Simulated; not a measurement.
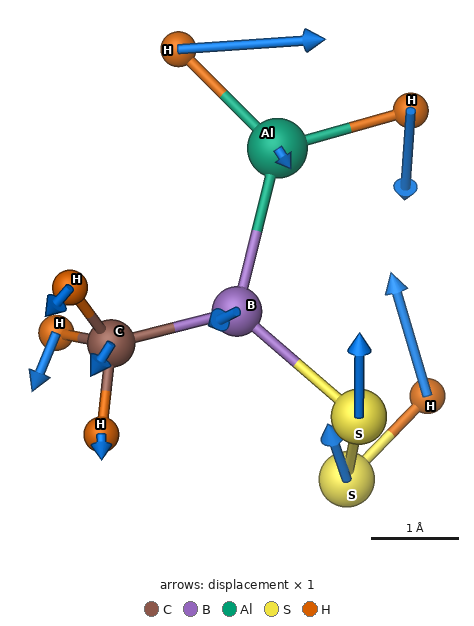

This is a relaxation of CH6AlBS2 (coarse preliminary run). The starting structure is drawn; blue arrows show the displacements, at their true length. The two geometries are superimposed by the best rigid fit.

The picture is a ball-and-stick view, seen at a tilt.

The start comes from a force field.

These are results of RKS PBE-D4/def2-SVP, not measurements.

The input:
```yaml
crystal:
  periodic: [false, false, false]
  atoms:
    - {symbol: C, position_ang: [-1.580100, 0.243100, 0.423700]}
    - {symbol: B, position_ang: [-0.204400, -0.370500, 0.183500]}
    - {symbol: Al, position_ang: [1.434300, 0.445100, 1.083300]}
    - {symbol: S, position_ang: [0.059000, -1.880200, -0.911200]}
    - {symbol: S, position_ang: [0.287800, -0.715500, -2.669300]}
    - {symbol: H, position_ang: [-1.614700, 1.353700, 0.052000]}
    - {symbol: H, position_ang: [-1.849400, 0.273000, 1.497200]}
    - {symbol: H, position_ang: [-2.361700, -0.261500, -0.155500]}
    - {symbol: H, position_ang: [1.321400, 1.750600, 2.068300]}
    - {symbol: H, position_ang: [2.904000, -0.214500, 0.883600]}
    - {symbol: H, position_ang: [1.669200, -0.680200, -2.434900]}
basis:
  gaussian: {orbitals: def2-SVP}
hamiltonian: {xc: pbe, dispersion: d4}
relax: {f_tol: 0.03, max_steps: 200}
```

Launched with:
```bash
dft run in.yaml --threads 4 --pin off --events-out ev --progress --plain --max-ram 10444MiB
```

Question: Atoms of which element are displaced furthest, and by how much?

Answer: Hydrogen: up to 1.82 Å, against 1.10 Å for sulfur.

Question: What happened in the run?

Answer: The energy falls by 1.228 eV in 29 accepted moves (30 points after the start). The largest force component goes from 1.5 to 0.029 eV/Å. The line search rejected the trial step at point 21 of the run, counted from 0. The atom that moves furthest after the best rigid fit is H9 (1.82 Å). By element the largest moves are H 1.82 Å, S 1.10 Å, B 0.58 Å, C 0.48 Å, Al 0.30 Å. Some distances before and after: H10–H11 3.571 → 0.839 Å, Al3–H11 3.701 → 2.144 Å, Al3–S5 4.092 → 3.014 Å, B2–S5 2.915 → 1.909 Å. New bonds form, among them: B2–S5 (2.92 → 1.91 Å), H10–H11 (3.57 → 0.84 Å). Bonds break, among them: S5–H11 (1.40 → 2.09 Å). Among the angles between lasting bonds that change: Al3–B2–S4 117.7° → 71.0°, B2–S4–S5 93.3° → 53.6°, B2–Al3–H9 121.9° → 158.5°. Cost: 39 s on 4 threads of Arm Neoverse V2 (shared host).
